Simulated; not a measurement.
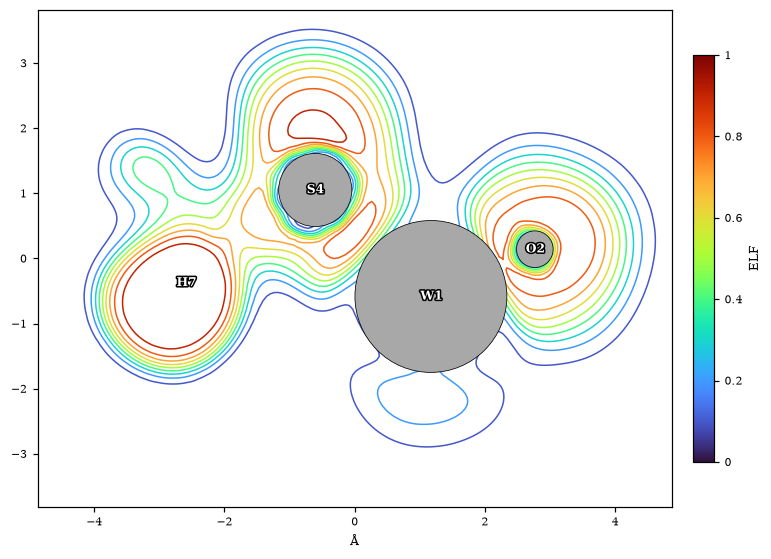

C₂H₆O₂S₂W (charge −1, doublet). ELF on the plane of atoms O2, W1 and S4. Grey discs cover the atomic cores.

Geometry: r2SCAN-D4/def2-SVPD; core potentials replace the inner electrons of W.

Theory: UKS PBE0-D4/def2-TZVPD.

```xyz
13

W     0.1923   -0.9768    1.8131
O    -0.9708   -2.1617    2.3749
O     1.5316   -0.6894    2.9072
S    -0.8286    1.1193    1.1874
C     0.2782    1.9712   -0.0122
H     0.6814    1.2582   -0.7451
H     1.1191    2.4369    0.5209
H    -0.2971    2.7553   -0.5287
S     0.9102   -1.5280   -0.4250
C    -0.4488   -1.1053   -1.5935
H    -0.9029   -0.1397   -1.3295
H    -1.2281   -1.8796   -1.5561
H    -0.0364   -1.0605   -2.6135
```

### Interpret the plot.

- The section cuts through W, O, S and H sites.
- W–O (1.75 Å): the ELF peaks at about 0.80 in the valence shell of O, 0.5 Å from its nucleus, and drops to about 0.35 between the two atoms.
- W–S (2.41 Å): the ELF peaks at about 0.90 in the valence shell of S, 0.9 Å from its nucleus, and is about 0.50 at the midpoint.

The PBE0-D4/def2-TZVPD single point behind this (13 atoms in its input) took 2.8 s on one NVIDIA H100 GPU, with 2 threads of AMD EPYC 7R13. The host and GPU were shared with other jobs. The program was a development build.
